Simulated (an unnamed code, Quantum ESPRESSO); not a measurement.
# STM maps of Al(111), 3 layers, 2×2 cell, Na on a top site, part 2 of 4

Aim: filled- and empty-state images of Al(111), 3 layers, 2×2 cell, Na on a top site in the Tersoff-Hamann picture.

Quantum ESPRESSO 7.5; plane-wave DFT, PBE, GBRV ultrasoft pseudopotentials; geometry and cross-check by the unnamed code with PAW datasets.

So far. Step 2 (Geometry from the unnamed code): The relaxation lowers the energy by 3 meV an atom. Held were the atoms numbered 1, 2, 3 and 4; the forces quoted are those on the free ones.

**3. SCF with pw.x**

The faces differ, yet the run goes without a dipole correction: the window maps sit close to the surface, but its vacuum levels are no clean work functions.

Level of this step: plane-wave DFT, PBE, GBRV ultrasoft pseudopotentials (Quantum ESPRESSO 7.5).

scf.in

```
&control
  prefix = 'scf'
  outdir = './out'
  pseudo_dir = './pseudo'
  calculation = 'scf'
  tprnfor = .true.
/
&system
  ibrav = 0
  nat = 13
  ntyp = 2
  ecutwfc = 40
  ecutrho = 200
  occupations = 'smearing'
  smearing = 'gaussian'
  degauss = 0.01
/
&electrons
  conv_thr = 1e-07
  mixing_beta = 0.4
  electron_maxstep = 120
  mixing_mode = 'local-TF'
/
ATOMIC_SPECIES
  Al  26.9815  al_pbe_v1.uspp.F.UPF
  Na  22.9898  na_pbe_v1.5.uspp.F.UPF
CELL_PARAMETERS angstrom
  5.72756492758477 0.00000000000000 0.00000000000000
  2.86378246379238 4.96021672911319 0.00000000000000
  0.00000000000000 0.00000000000000 21.67653718040000
ATOMIC_POSITIONS crystal
  Al  0.166666666667 0.166666666667 0.345996223400
  Al  0.166666666667 0.666666666667 0.345996223400
  Al  0.666666666667 0.166666666667 0.345996223400
  Al  0.666666666667 0.666666666667 0.345996223400
  Al  0.333333333333 0.333333333333 0.453926985895
  Al  0.336969879357 0.831515060322 0.452557476585
  Al  0.831515060322 0.336969879357 0.452557476585
  Al  0.831515060322 0.831515060322 0.452557476585
  Al  0.000000000000 -0.000000000000 0.553428273843
  Al  -0.000636314417 0.500318157208 0.561732295714
  Al  0.500318157208 -0.000636314417 0.561732295714
  Al  0.500318157208 0.500318157208 0.561732295714
  Na  0.000000000000 -0.000000000000 0.685564779869
K_POINTS automatic
  6 6 1 0 0 0
```

Launch:

```sh
> OMP_NUM_THREADS=1 mpirun -n 4 pw.x -nk 2 -in scf.in > scf.out
```

The program printed:

```text
Program PWSCF v.7.5 starts
[citation notice left out]

     Parallel version (MPI & OpenMP), running on       4 processor cores
     Number of MPI processes:                 4
     Threads/MPI process:                     1

     MPI processes distributed on     1 nodes
[...]
Current dimensions of program PWSCF are:
     Max number of different atomic species (ntypx) = 10
     Max number of k-points (npk) =  40000
     Max angular momentum in pseudopotentials (lmaxx) =  4
     Message from routine setup:
     using ibrav=0 with symmetry is DISCOURAGED, use correct ibrav instead

     K-points division:     npool     =       2
     R & G space division:  proc/nbgrp/npool/nimage =       2
     Subspace diagonalization in iterative solution of the eigenvalue problem:
     a serial algorithm will be used

     Parallelization info
     --------------------
     sticks:   dense  smooth     PW     G-vecs:    dense   smooth      PW
     Min         813     642    183                99359    71012   10713
     Max         814     643    184                99360    71029   10716
     Sum        1627    1285    367               198719   142041   21429

     Using Slab Decomposition

     bravais-lattice index     =            0
     lattice parameter (alat)  =      10.8235  a.u.
     unit-cell volume          =    4155.8243 (a.u.)^3
     number of atoms/cell      =           13
     number of atomic types    =            2
     number of electrons       =        45.00
     number of Kohn-Sham states=           28
     kinetic-energy cutoff     =      40.0000  Ry
     charge density cutoff     =     200.0000  Ry
     scf convergence threshold =      1.0E-07
     mixing beta               =       0.4000
     number of iterations used =            8  local-TF  mixing
     Exchange-correlation=  SLA  PW   PBX  PBC
                           (   1   4   3   4   0   0   0)

     celldm(1)=  10.823529  celldm(2)=   0.000000  celldm(3)=   0.000000
     celldm(4)=   0.000000  celldm(5)=   0.000000  celldm(6)=   0.000000

     crystal axes: (cart. coord. in units of alat)
               a(1) = (   1.000000   0.000000   0.000000 )
               a(2) = (   0.500000   0.866025   0.000000 )
               a(3) = (   0.000000   0.000000   3.784599 )

     reciprocal axes: (cart. coord. in units 2 pi/alat)
               b(1) = (  1.000000 -0.577350  0.000000 )
               b(2) = (  0.000000  1.154701  0.000000 )
               b(3) = (  0.000000  0.000000  0.264229 )

     PseudoPot. # 1 for Al read from file:
     ./pseudo/al_pbe_v1.uspp.F.UPF
     Pseudo is Ultrasoft + core correction, Zval =  3.0
     Generated by new atomic code, or converted to UPF format
     Using radial grid of  893 points,  3 beta functions with:
                l(1) =   0
                l(2) =   1
                l(3) =   2
     Q(r) pseudized with  8 coefficients,  rinner =    0.900   0.900   0.900
                                                       0.900   0.900

     PseudoPot. # 2 for Na read from file:
     ./pseudo/na_pbe_v1.5.uspp.F.UPF
     Pseudo is Ultrasoft, Zval =  9.0
     Generated by new atomic code, or converted to UPF format
     Using radial grid of  819 points,  5 beta functions with:
                l(1) =   0
                l(2) =   0
                l(3) =   1
                l(4) =   1
                l(5) =   2
     Q(r) pseudized with  8 coefficients,  rinner =    1.250   1.250   1.250
                                                       1.250   1.250

     atomic species   valence    mass     pseudopotential
     Al                3.00    26.98150     Al( 1.00)
     Na                9.00    22.98980     Na( 1.00)

      6 Sym. Ops. (no inversion) found

   Cartesian axes

     site n.     atom                  positions (alat units)
         1        Al     tau(   1) = (   0.2500000   0.1443376   1.3094570  )
         2        Al     tau(   2) = (   0.5000000   0.5773503   1.3094570  )
         3        Al     tau(   3) = (   0.7500000   0.1443376   1.3094570  )
         4        Al     tau(   4) = (   1.0000000   0.5773503   1.3094570  )
         5        Al     tau(   5) = (   0.5000000   0.2886751   1.7179317  )
         6        Al     tau(   6) = (   0.7527274   0.7201132   1.7127486  )
         7        Al     tau(   7) = (   1.0000000   0.2918245   1.7127486  )
         8        Al     tau(   8) = (   1.2472726   0.7201132   1.7127486  )
         9        Al     tau(   9) = (   0.0000000   0.0000000   2.0945042  )
        10        Al     tau(  10) = (   0.2495228   0.4332882   2.1259316  )
        11        Al     tau(  11) = (   0.5000000  -0.0005511   2.1259316  )
        12        Al     tau(  12) = (   0.7504772   0.4332882   2.1259316  )
        13        Na     tau(  13) = (   0.0000000   0.0000000   2.5945879  )

     number of k points=     7  Gaussian smearing, width (Ry)=  0.0100
                       cart. coord. in units 2pi/alat
        k(    1) = (   0.0000000   0.0000000   0.0000000), wk =   0.0555556
        k(    2) = (   0.0000000   0.1924501   0.0000000), wk =   0.3333333
        k(    3) = (   0.0000000   0.3849002   0.0000000), wk =   0.3333333
        k(    4) = (   0.0000000  -0.5773503   0.0000000), wk =   0.1666667
        k(    5) = (   0.1666667   0.2886751   0.0000000), wk =   0.3333333
        k(    6) = (   0.1666667  -0.6735753   0.0000000), wk =   0.6666667
        k(    7) = (   0.3333333  -0.5773503   0.0000000), wk =   0.1111111

     Dense  grid:   198719 G-vectors     FFT dimensions: (  50,  50, 192)

     Smooth grid:   142041 G-vectors     FFT dimensions: (  45,  45, 180)

     Initial potential from superposition of free atoms

     starting charge      44.9641, renormalised to      45.0000

     negative rho (up, down):  5.613E-04 0.000E+00
     Starting wfcs are   53 randomized atomic wfcs

     Self-consistent Calculation

     iteration #  1     ecut=    40.00 Ry     beta= 0.40
     Davidson diagonalization with overlap
     ethr =  1.00E-02,  avg # of iterations =  3.0

     negative rho (up, down):  1.937E-06 0.000E+00

     total energy              =    -175.79880138 Ry
     estimated scf accuracy    <       1.23026551 Ry

     iteration #  2     ecut=    40.00 Ry     beta= 0.40
[...]
negative rho (up, down):  3.967E-02 0.000E+00

[...]
estimated scf accuracy    <       0.08828312 Ry

     iteration #  8     ecut=    40.00 Ry     beta= 0.40
[...]
negative rho (up, down):  2.478E-03 0.000E+00

[...]
total energy              =    -175.62846197 Ry
     estimated scf accuracy    <       0.02070505 Ry

     iteration #  9     ecut=    40.00 Ry     beta= 0.40
[...]
negative rho (up, down):  1.463E-04 0.000E+00

[...]
total energy              =    -175.62239921 Ry
     estimated scf accuracy    <       0.01939968 Ry

     iteration # 10     ecut=    40.00 Ry     beta= 0.40
[...]
negative rho (up, down):  3.253E-03 0.000E+00

[...]
total energy              =    -175.63111938 Ry
     estimated scf accuracy    <       0.01086014 Ry

     iteration # 11     ecut=    40.00 Ry     beta= 0.40
[...]
negative rho (up, down):  3.875E-03 0.000E+00

[...]
total energy              =    -175.63454568 Ry
     estimated scf accuracy    <       0.12739738 Ry

     iteration # 12     ecut=    40.00 Ry     beta= 0.40
[...]
negative rho (up, down):  2.730E-03 0.000E+00

[...]
total energy              =    -175.62654653 Ry
     estimated scf accuracy    <       0.11320306 Ry

     iteration # 13     ecut=    40.00 Ry     beta= 0.40
[...]
negative rho (up, down):  1.842E-03 0.000E+00

[...]
total energy              =    -175.62556953 Ry
     estimated scf accuracy    <       0.02145387 Ry

     iteration # 14     ecut=    40.00 Ry     beta= 0.40
[...]
negative rho (up, down):  5.913E-04 0.000E+00

[...]
total energy              =    -175.62691770 Ry
     estimated scf accuracy    <       0.00096512 Ry

     iteration # 15     ecut=    40.00 Ry     beta= 0.40
[...]
c_bands:  1 eigenvalues not converged
[...]
negative rho (up, down):  1.565E-03 0.000E+00

[...]
total energy              =    -175.62603181 Ry
     estimated scf accuracy    <       0.01275742 Ry

     iteration # 16     ecut=    40.00 Ry     beta= 0.40
[...]
negative rho (up, down):  6.495E-04 0.000E+00

[...]
total energy              =    -175.62695956 Ry
     estimated scf accuracy    <       0.00003712 Ry

     iteration # 17     ecut=    40.00 Ry     beta= 0.40
[...]
negative rho (up, down):  4.633E-04 0.000E+00

[...]
total energy              =    -175.62696812 Ry
     estimated scf accuracy    <       0.00003116 Ry

     iteration # 18     ecut=    40.00 Ry     beta= 0.40
[...]
negative rho (up, down):  3.476E-04 0.000E+00

[...]
total energy              =    -175.62697441 Ry
     estimated scf accuracy    <       0.00010534 Ry

     iteration # 19     ecut=    40.00 Ry     beta= 0.40
[...]
negative rho (up, down):  2.461E-04 0.000E+00

[...]
total energy              =    -175.62697451 Ry
     estimated scf accuracy    <       0.00001817 Ry

     iteration # 20     ecut=    40.00 Ry     beta= 0.40
[...]
negative rho (up, down):  2.551E-04 0.000E+00

[...]
total energy              =    -175.62697603 Ry
     estimated scf accuracy    <       0.00000064 Ry

     iteration # 21     ecut=    40.00 Ry     beta= 0.40
[...]
negative rho (up, down):  2.759E-04 0.000E+00

[...]
End of self-consistent calculation

          k = 0.0000 0.0000 0.0000 ( 17687 PWs)   bands (ev):

   -53.0646 -24.9872 -24.9752 -24.9752  -9.7669  -8.0828  -5.4643  -3.9718
    -3.8755  -3.8755  -3.8651  -3.8651  -3.8387  -2.5198  -2.5198  -2.5107
    -2.4694  -1.9928  -1.9463  -1.9463   0.1984   0.2905   0.3039   0.3039
     0.5181   0.5382   0.5382   1.6002

          k = 0.0000 0.1925 0.0000 ( 17737 PWs)   bands (ev):

   -53.0646 -24.9872 -24.9752 -24.9752  -9.6002  -7.9173  -5.6521  -5.2996
    -4.6928  -4.6704  -4.0064  -3.0695  -3.0637  -2.7937  -2.7655  -2.3394
    -1.9509  -1.2822  -1.1552  -1.1360  -0.3293  -0.3051  -0.0806   0.4278
     1.4239   1.4772   1.4786   1.7571

          k = 0.0000 0.3849 0.0000 ( 17783 PWs)   bands (ev):

   -53.0646 -24.9872 -24.9753 -24.9752  -9.1012  -7.4231  -7.1183  -5.4595
    -5.1720  -5.1539  -4.8069  -3.5293  -3.5257  -2.8737  -1.8697  -1.5000
    -1.4678  -0.8322  -0.8004  -0.0288   0.3705   0.3748   0.6527   0.9116
     1.8184   1.8621   2.1761   2.2143

          k = 0.0000-0.5774 0.0000 ( 17748 PWs)   bands (ev):

   -53.0646 -24.9872 -24.9753 -24.9752  -8.2938  -8.2514  -6.6139  -6.5848
    -5.3353  -5.3155  -4.0065  -3.9812  -3.6861  -3.6814  -1.2479  -1.1752
    -1.0865  -1.0356   0.2803   0.3301   0.5432   0.5519   1.5276   1.6428
     1.6840   1.8521   1.9520   1.9541

          k = 0.1667 0.2887 0.0000 ( 17737 PWs)   bands (ev):

   -53.0646 -24.9872 -24.9753 -24.9752  -9.2674  -7.5871  -6.3229  -6.2800
    -4.9717  -4.6608  -4.6335  -3.4253  -3.3785  -2.1392  -2.0944  -2.0415
    -2.0030  -1.4838  -0.5150  -0.4847   0.6802   0.7514   0.8074   0.8528
     0.9013   1.1782   1.1919   2.0620

          k = 0.1667-0.6736 0.0000 ( 17767 PWs)   bands (ev):

   -53.0646 -24.9872 -24.9753 -24.9752  -8.6039  -7.6131  -6.9283  -6.6266
    -5.9442  -4.9697  -4.3178  -3.7182  -3.3488  -2.3981  -2.1233  -1.8340
    -1.3872  -0.4522  -0.2445  -0.0423   0.4313   0.6798   1.1128   1.3715
     1.8258   1.8630   2.4402   2.5914

[...]
the Fermi energy is     0.7512 ev

!    total energy              =    -175.62697642 Ry
     estimated scf accuracy    <       0.00000010 Ry
     smearing contrib. (-TS)   =      -0.00563456 Ry
     internal energy E=F+TS    =    -175.62134186 Ry

     The total energy is F=E-TS. E is the sum of the following terms:
     one-electron contribution =    -631.63744925 Ry
     hartree contribution      =     324.29090058 Ry
     xc contribution           =     -65.23040256 Ry
     ewald contribution        =     196.95560937 Ry

     convergence has been achieved in  21 iterations

     negative rho (up, down):  2.759E-04 0.000E+00

     Forces acting on atoms (cartesian axes, Ry/au):

     atom    1 type  1   force =     0.00121442    0.00070115    0.00105372
     atom    2 type  1   force =     0.00000000   -0.00140230    0.00105372
     atom    3 type  1   force =    -0.00121442    0.00070115    0.00105372
     atom    4 type  1   force =     0.00000000    0.00000000   -0.00311535
     atom    5 type  1   force =     0.00000000    0.00000000    0.00001597
     atom    6 type  1   force =    -0.00003920    0.00002263    0.00006522
     atom    7 type  1   force =     0.00000000   -0.00004526    0.00006522
     atom    8 type  1   force =     0.00003920    0.00002263    0.00006522
     atom    9 type  1   force =     0.00000000    0.00000000    0.00014126
     atom   10 type  1   force =     0.00004737   -0.00002735    0.00011093
     atom   11 type  1   force =     0.00000000    0.00005469    0.00011093
     atom   12 type  1   force =    -0.00004737   -0.00002735    0.00011093
     atom   13 type  2   force =     0.00000000    0.00000000   -0.00073148

     Total force =     0.004422     Total SCF correction =     0.000454
     SCF correction compared to forces is large: reduce conv_thr to get better values

[...]
=------------------------------------------------------------------------------=
   JOB DONE.
=------------------------------------------------------------------------------=
```

Numbers from this step:

```
free energy             : -2389.5267 eV
energy at zero smearing : -2389.4884 eV
Fermi energy            : 0.7512 eV
```

**4. Electrostatic potential**

The electrostatic potential (plot_num = 11) is written and averaged over planes.

pot.in

```
&inputpp
  prefix = 'scf'
  outdir = './out'
  filplot = 'pot.dat'
  plot_num = 11
/
```

Launch:

```sh
> OMP_NUM_THREADS=1 mpirun -n 4 pp.x -in pot.in > pot.out
```

The program printed:

```text
[banner, memory and clock lines left out]
Program POST-PROC v.7.5 starts

          URL

     ./out/scf.save/

     IMPORTANT: XC functional enforced from input :
     Exchange-correlation= PBE
                           (   1   4   3   4   0   0   0)
     Any further DFT definition will be discarded
     Please, verify this is what you really want

     negative rho (up, down):  2.759E-04 0.000E+00

     Calling punch_plot, plot_num =  11
     Writing data to file  pot.dat
     Message from routine chdens:
     namelist plot not found or invalid, exiting
```

This step gave:

```
slope of the potential above                                          : 0.1640 eV/Å
upper vacuum line continued to the top atoms, over the Fermi level    : 1.967 eV
slope of the potential below                                          : 0.1604 eV/Å
lower vacuum line continued to the bottom atoms, over the Fermi level : 4.284 eV
```

The potential energy, planar mean oscillates, so the rows of the table below give means over windows of 2 Å about each position, cut where the curve ends. Its maxima inside the range that stand out by 2 % of the span (Å: eV): 4.7: 3.79, 8.7: -0.513, 11.0: -0.551, 14.9: 11.8. Its minima: 7.5: -14.0, 9.8: -14.2, 12.1: -13.8, 15.7: 1.16.

Electrostatic potential energy of an electron; zero at the Fermi level. Potential energy, planar mean against z; means over each step:

| z (Å) | potential energy, planar mean (eV) |
| --- | --- |
| 0 | 3.16 |
| 2 | 3.40 |
| 4 | 3.70 |
| 6 | 1.32 |
| 8 | -7.03 |
| 10 | -7.63 |
| 12 | -7.57 |
| 14 | 4.41 |
| 16 | 3.00 |
| 18 | 2.44 |
| 20 | 2.81 |

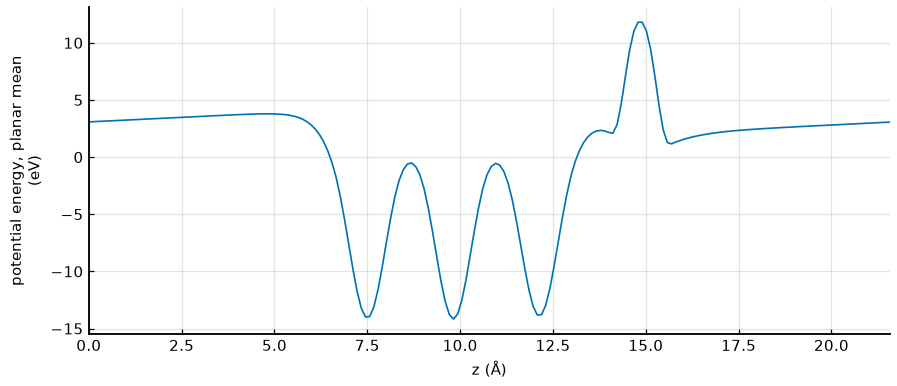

Potential energy, planar mean, plotted against z.

The vacuum slopes by 164 meV/Å, alike on both sides: the field of the images of an uncorrected polar slab, so these levels are no clean work functions.

(Part 2 of 4 ends here.)

[Logs are printed without paths, hosts, clocks, repeated set-up lines and the standing remarks that a program may print on its own settings, such as how far it seeks lower states.]

[Hosts, paths, dates, database ids (printed as entryN), source tags and the programs' standing remarks are cut or masked in the printed files.]

[Maps of the electrostatic potential energy from the unnamed code leave out the sawtooth potential of an applied field or a dipole correction, so their vacuum need not be flat; planar profiles and work functions include it.]
